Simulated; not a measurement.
BrH$_{6}$NOSi$_{2}$

The calculation's input:

```
basis:
  gaussian:
    orbitals: def2-SVPD
crystal:
  periodic: [false, false, false]
  atoms:
    - {symbol: Br, position_ang: [-2.495899, 0.586438, -1.738602]}
    - {symbol: "N", position_ang: [0.577553, 0.044332, -0.519848]}
    - {symbol: O, position_ang: [-1.516860, 0.059966, 1.220566]}
    - {symbol: Si, position_ang: [-1.059901, -0.420065, -0.298560]}
    - {symbol: Si, position_ang: [1.883522, -0.768695, -1.363262]}
    - {symbol: H, position_ang: [-2.441829, 0.309009, 1.338448]}
    - {symbol: H, position_ang: [-1.188227, -1.871126, -0.552790]}
    - {symbol: H, position_ang: [0.799609, 0.967931, -0.146877]}
    - {symbol: H, position_ang: [1.397177, -2.127868, -1.724927]}
    - {symbol: H, position_ang: [3.084532, -0.877082, -0.484228]}
    - {symbol: H, position_ang: [2.291221, -0.044506, -2.603424]}
total_charge: 0
hamiltonian:
  xc: pbe0
output: {forces: true, orbitals: {seedname: orbitals}}
```

Run with:

```sh
dft run input.yaml --threads 2 --pin off --max-ram 5220MiB --events-out events.jsonl --progress --plain --runs-dir runs
```

Geometry: B3LYP/def2-SVP.

Computed with an electronic-structure code, isolated molecule in a Gaussian basis; Kohn-Sham density functional theory, functional PBE0.

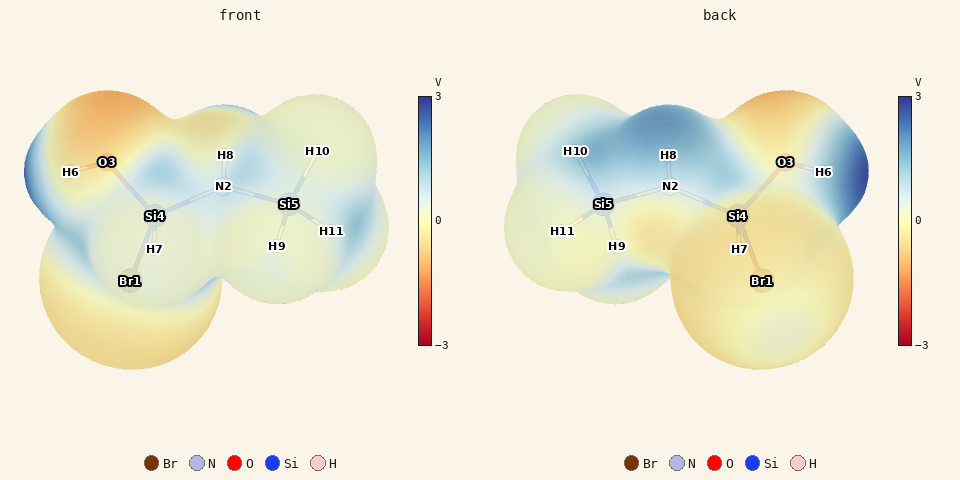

Figure 1. The molecular electrostatic potential painted on the density surface at 0.002 e/bohr³, seen from the front and from behind; red is negative and blue positive.

> Which sites attract a positive test charge, and which a negative one?

A positive charge is drawn to the negative regions and a negative charge to the positive ones. The most negative region (about −1.1 V) lies over O3, the most positive (about +2.6 V) over H6. Br1 shows a σ-hole: about +0.2 V at the tip opposite its bond, against about −0.4 V on its flanks. O3 is a likely acceptor of a hydrogen bond.

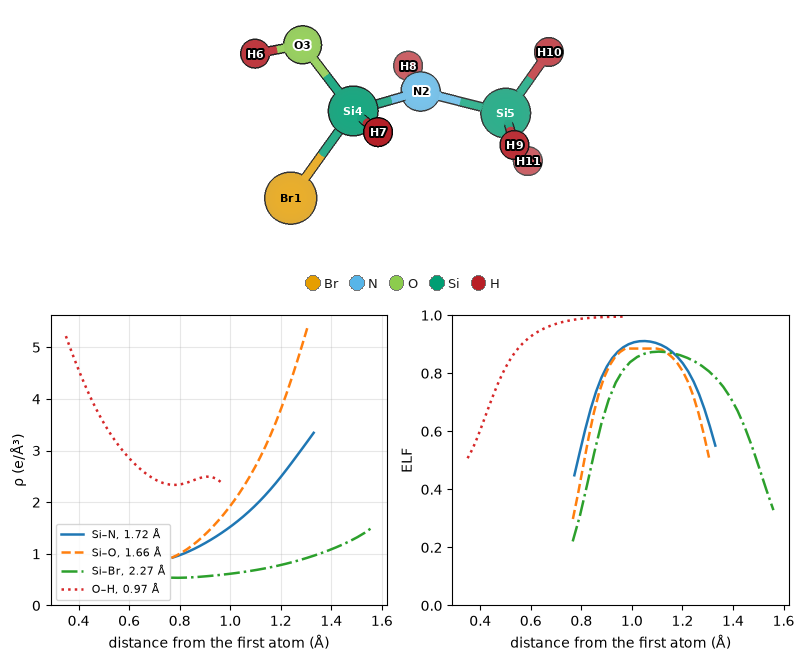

Figure 2. Total electron density and electron localisation function along straight lines between neighbouring atoms. The curves leave out the atomic cores. The structure is drawn too.

> Compare the contacts.

Si–N (1.72 Å): ρ at the midpoint is about 1.1 e/Å³; the ELF peaks at about 0.90 between the atoms, as expected for a shared but strongly polarised pair.
Si–O (1.66 Å): the density is about 1.1 e/Å³ at the midpoint; the ELF peaks at about 0.90 between the atoms; a shared but strongly polarised pair.
Si–Br (2.27 Å): ρ at the midpoint is about 0.72 e/Å³, with its minimum of 0.54 e/Å³ about 0.8 Å from Si; the ELF peaks at about 0.85 between the atoms; a polar covalent bond.
O–H (0.97 Å): ρ at the midpoint is about 3.7 e/Å³; the ELF climbs to about 1 towards the hydrogen, as it does in any bond to H; a covalent bond by its length.

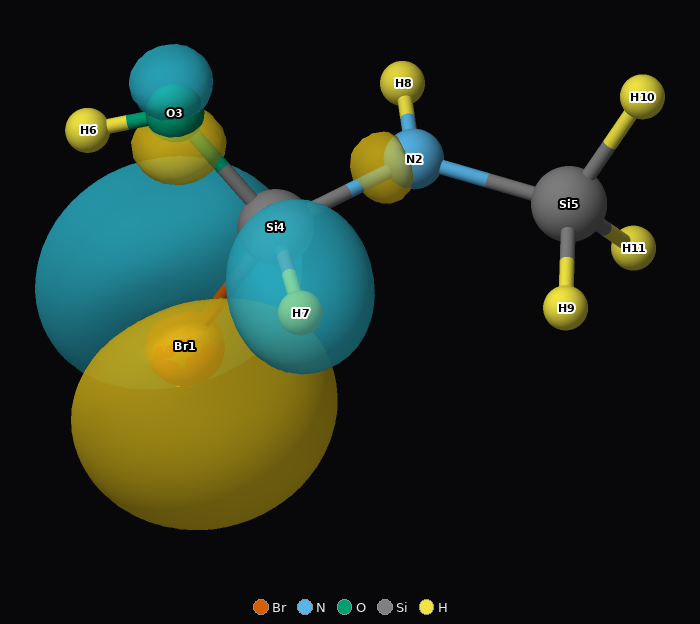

Figure 3. The HOMO−1 at ±0.08 Å⁻³ᐟ² (yellow and cyan are the two phases), seen across its widest extent.

> What is the character of this orbital?

Its weight (Hirshfeld) is mainly on Br1 (about 85 %); largely a lone pair of Br1. Its energy is −8.44 eV.

Run time: the run behind this (11 atoms in its input) needed 8.4 s of wall time on 2 threads of Intel Xeon Platinum 8259CL (Skylake/Cascade Lake). The host was shared, and the program was a development build.
